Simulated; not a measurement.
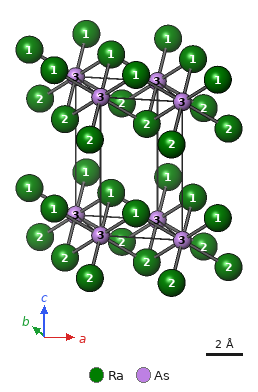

A crystal of Ra$_{2}$As (built on the antiCdI2 type) (coarse preliminary run), before the relaxation. A ball-and-stick model of the cell of the calculation, seen slightly off an axis.

Case: volume 53.060 Å^3/atom.

Method: DFT PBEsol, scalar-relativistic, plane waves, PAW.

The input:
```yaml
crystal:
  lattice:
    - [4.7562395179, 0.0, 0.0]
    - [-2.378119759, 4.119024249, 0.0]
    - [0.0, 0.0, 8.1251702681]
  atoms:
    - { symbol: Ra, position: [0.3333333333, 0.6666666667, 0.220561799] }
    - { symbol: Ra, position: [0.6666666667, 0.3333333333, 0.779438201] }
    - { symbol: As, position: [0.0, 0.0, 0.0] }
basis:
  ecutwfc: 600
  ecutrho_ratio: 5
kpoints:
  mp_grid: { grid: [4, 4, 4] }
hamiltonian:
  xc: pbesol
scf:
  occupations: { method: gaussian, width: 0.05 }
output:
  forces: true
  stress: true
  eigenvalues: true
relax:
  f_tol: 0.01
  max_steps: 40
  cell: { stress_tol: 0.1, fix: [volume] }
```

Launched with:
```bash
dft run input.yaml --threads 4 --pin off --max-ram 4096MiB --backend cpu --events-out ev --progress --plain --runs-dir out
```

**Predict the outcome.**

The energy falls by 0.3 meV per atom in 2 accepted moves (3 points after the start). The largest force component goes from 0.013 to 0.0099 eV/Å. Pressure: 0.31 GPa at the start and 0.31 GPa at the end. At 1 point the geometry stayed and the basis and grid were re-selected for the new cell (energy shift of less than 0.05 meV per atom at most each time). No atom moves by more than 0.005 Å relative to the cell. The drawn cell changes at constant volume: a = b 4.756 → 4.740 Å (−0.3 %), c 8.125 → 8.182 Å (+0.7 %). The space group stays P-3m1 (No. 164). The run took 11 s on 4 threads of Arm Neoverse V1, with other jobs on the host, peak memory 0.91 GiB.

Final geometry:

```
Ra As
1.0
     4.73979    0.00000    0.00000
    -2.36989    4.10477    0.00000
     0.00000    0.00000    8.18168
Ra As
2 1
Cartesian
  0.0000 2.7365 1.8045
  2.3699 1.3683 6.3772
  0.0000 0.0000 8.1817
```
